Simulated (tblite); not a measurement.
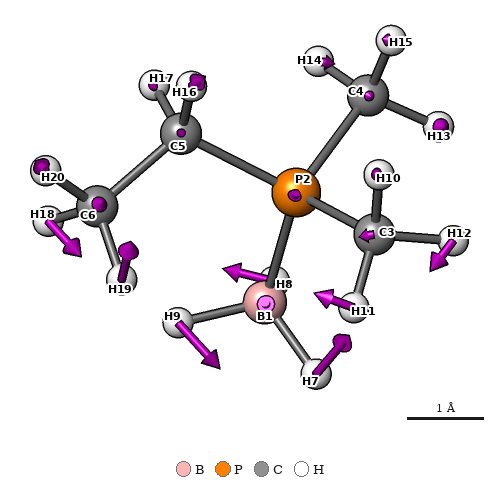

A relaxation of C₄H₁₄BP. The starting structure is drawn; purple arrows show the displacements, at their true length. The two geometries are superimposed by the best rigid fit.

Style: ball-and-stick. Shown at a tilt.

The calculation used GFN2-xTB geometry optimisation, gas phase in tblite 0.8.0. 

### Atoms of which element are displaced furthest, and by how much?

Hydrogen: up to 1.13 Å, against 0.31 Å for boron.

### What did the optimiser do to the structure, and how much energy did it gain?

The energy falls by 69.5 kJ/mol in 97 geometry steps. H7 moves most after the best rigid fit: 1.13 Å. Largest moves by element: H 1.13 Å, B 0.31 Å, C 0.25 Å, P 0.19 Å. Near-neighbour distances that change, for instance: P2–C5 1.805 → 1.849 Å, C3–H12 1.132 → 1.089 Å, B1–P2 1.881 → 1.922 Å, C5–H17 1.125 → 1.094 Å. Among the angles between lasting bonds that change: C3–P2–C5 112.3° → 102.8°, B1–P2–C5 109.3° → 117.6°, H8–B1–H9 106.4° → 113.6°. Among other motions, groups turn about B1–P2 by about 50°, C5–C6 by about 35°.

The GFN2-xTB geometry optimisation behind this (20 atoms in its input) took 0.67 s of wall time on one thread of Arm Neoverse V1, with a peak memory of 0.18 GiB. The host was shared with other jobs.
